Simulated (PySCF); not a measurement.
**[CF3]− (SMILES F[C-](F)F) at 3 levels**

Wanted: a comparison of 3 runs (UPBE0/STO-3G, UMP2/STO-3G, FCI/STO-3G) of [CF3]−. Input form: a Python script.

The results are computed with PySCF 2.14.0.

19 further runs of the same task are left out: 7 that didn't finish, 12 set aside as unsound or not needed.

## (1) The structure to begin with

[CF3]− has 4 atoms, charge -1, and is taken as a singlet. SMILES: `F[C-](F)F`. The F1–C2 distance was set to 1.704 Å, away from the relaxed value.

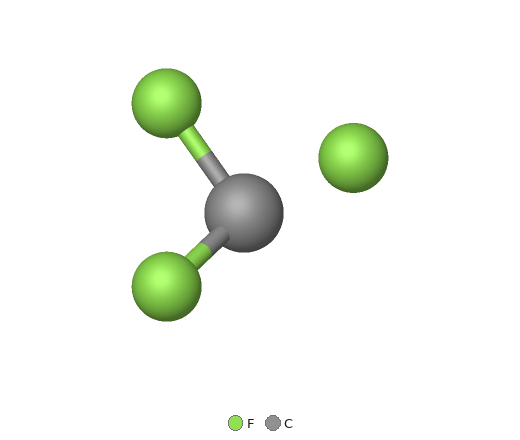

Viewed from a chosen angle; fluorine green, carbon grey.

## (2) The energy at UPBE0/STO-3G (run 1)

File run.py:

```python
from pyscf import gto, dft

mol = gto.M(
    atom='''
F       -1.453164       0.066658       0.494569
C       -0.066700      -0.100500      -0.481500
F        0.670200      -1.034400       0.293700
F        0.618700       1.096100      -0.144200
''',
    max_memory=1860,
    basis='sto-3g',
    verbose=3,
    charge=-1,
)

calc0 = dft.UKS(mol)
calc0.xc = 'pbe0'
calc0.grids.level = 5
calc0.conv_tol = 1e-10
calc0.kernel()
if not calc0.converged:
    calc0 = calc0.newton().run(calc0.mo_coeff, calc0.mo_occ)
for _ in range(3):
    mo, _, stable, _ = calc0.stability(return_status=True)
    if stable:
        break
    calc0.kernel(calc0.make_rdm1(mo, calc0.mo_occ))

energy = calc0.e_tot
print('E(%s) = %.9f' % ('PBE0', energy))
```

Launch:

```sh
$ OMP_NUM_THREADS=1 python run.py
```

The log of the run:

```text
converged SCF energy = -332.310688641033  <S^2> = 3.0198066e-13  2S+1 = 1
<class 'pyscf.dft.uks.UKS'> wavefunction is stable in the internal stability analysis
E(PBE0) = -332.310688641
```

Wall time 24 s (1 thread of Intel Xeon Platinum 8488C (Sapphire Rapids), shared host); peak memory 0.37 GiB.

## (3) A single-point energy at UMP2/STO-3G (run 2)

File input.xyz:

```xyz
4
CF3
F     -1.453164     0.066658     0.494569
C     -0.066700    -0.100500    -0.481500
F      0.670200    -1.034400     0.293700
F      0.618700     1.096100    -0.144200
```

File calc.py:

```python
from pyscf import gto, scf, mp

system = gto.M(
    atom='input.xyz',
    verbose=4,
    basis='sto-3g',
    charge=-1,
    max_memory=1860,
)

mf = scf.UHF(system)
mf.conv_tol = 1e-10
mf.kernel()
if not mf.converged:
    mf = mf.newton().run(mf.mo_coeff, mf.mo_occ)
for _ in range(3):
    mo, _, stable, _ = mf.stability(return_status=True)
    if stable:
        break
    mf.kernel(mf.make_rdm1(mo, mf.mo_occ))

pt = mp.MP2(mf, frozen=4).run()
e_final = pt.e_tot
print('Final energy', e_final)
```

Launch:

```sh
$ OMP_NUM_THREADS=1 python calc.py
```

The log of the run:

```text
PySCF version 2.14.0

[INPUT] num. atoms = 4
[INPUT] num. electrons = 34
[INPUT] charge = -1
[INPUT] spin (= nelec alpha-beta = 2S) = 0
[INPUT] symmetry False subgroup None
[INPUT] Mole.unit = angstrom
[INPUT] Symbol           X                Y                Z      unit          X                Y                Z       unit  Magmom
[INPUT]  1 F     -1.453164000000   0.066658000000   0.494569000000 AA   -2.746081974077   0.125965364011   0.934599959700 Bohr   0.0
[INPUT]  2 C     -0.066700000000  -0.100500000000  -0.481500000000 AA   -0.126044732508  -0.189917475519  -0.909903128978 Bohr   0.0
[INPUT]  3 F      0.670200000000  -1.034400000000   0.293700000000 AA    1.266494448684  -1.954732703250   0.555012562785 Bohr   0.0
[INPUT]  4 F      0.618700000000   1.096100000000  -0.144200000000 AA    1.169173553268   2.071328805136  -0.272498507162 Bohr   0.0

nuclear repulsion = 112.443509656409
number of shells = 12
number of NR pGTOs = 60
number of NR cGTOs = 20
basis = sto-3g
ecp = {}

[... 89 lines left out ...]
converged SCF energy = -331.273983675743  <S^2> = 1.675815e-11  2S+1 = 1
[... 3 lines left out ...]
******** <class 'pyscf.mp.ump2.UMP2'> ********
nocc = (np.int64(13), np.int64(13)), nmo = (16, 16)
frozen orbitals 4
E(UMP2) = -331.362876513374  E_corr = -0.0888928376305546
E(SCS-UMP2) = -331.371918430545  E_corr = -0.0979347548018737
E_corr(same-spin) = -0.0100807504093751
E_corr(oppo-spin) = -0.0788120872211795
Final energy -331.36287651337375
```

Wall time 0.83 s (1 thread of Intel Xeon Platinum 8488C (Sapphire Rapids), shared host); peak memory 0.12 GiB.

## (4) The energy at FCI/STO-3G (run 3)

File run.py:

```python
from pyscf import gto, scf, mcscf

molecule = gto.Mole()
molecule.atom = 'F -1.453164 0.066658 0.494569; C -0.066700 -0.100500 -0.481500; F 0.670200 -1.034400 0.293700; F 0.618700 1.096100 -0.144200'
molecule.charge = -1
molecule.spin = 0
molecule.basis = 'sto-3g'
molecule.max_memory = 1860
molecule.verbose = 3
molecule.build()

hf = scf.RHF(molecule)
hf.conv_tol = 1e-10
hf.kernel()
if not hf.converged:
    hf = hf.newton().run(hf.mo_coeff, hf.mo_occ)

cas = mcscf.CASCI(hf, hf.mo_coeff.shape[-1] - 4, (molecule.nelec[0] - 4, molecule.nelec[1] - 4))  # full CI above the frozen core
cas.fix_spin_(ss=0.0)
cas.kernel()
e_final = cas.e_tot
print('Final energy', e_final)
```

Launch:

```sh
$ OMP_NUM_THREADS=1 python run.py
```

The log of the run:

```text
converged SCF energy = -331.273983675743
CASCI E = -331.396247482772  E(CI) = -138.548532873534  S^2 = 0.0000000
Final energy -331.396247482772
```

Wall time 9.9 s (1 thread of Intel Xeon Platinum 8488C (Sapphire Rapids), shared host); peak memory 0.19 GiB.

## (5) All runs side by side

```
run         level  integration grid  frozen core orbitals  energy (Eh)  HOMO energy (eV)  LUMO energy (eV)  HOMO–LUMO gap (eV)  wall time
  1  UPBE0/STO-3G                 5                     –  -332.310689              7.07             15.59                8.53       24 s
  2   UMP2/STO-3G                 –                     4  -331.362877              2.04             20.35               18.31     0.83 s
  3    FCI/STO-3G                 –                     4  -331.396247              2.04             20.35               18.31      9.9 s
```

## (6) Results

| quantity | value |
| --- | --- |
| run 3: total energy | -331.39625 Eh |
| run 3: HOMO energy (Hartree–Fock orbitals) | 2.04 eV |
| run 3: LUMO energy (Hartree–Fock orbitals) | 20.35 eV |
| run 3: HOMO–LUMO gap (to an unbound level, set by the basis) | 18.31 eV |
| run 3: correlation energy (4 core orbitals frozen) | -122.3 mEh |

In words: Against full CI in this basis: UMP2 +33.4 mEh. In runs 1, 2, 3 the HOMO lies above zero, so the outermost electron may be held by the basis alone. In runs 1, 2, 3 the basis is minimal, so the values are rough. All runs together took 35 s, the longest 24 s.
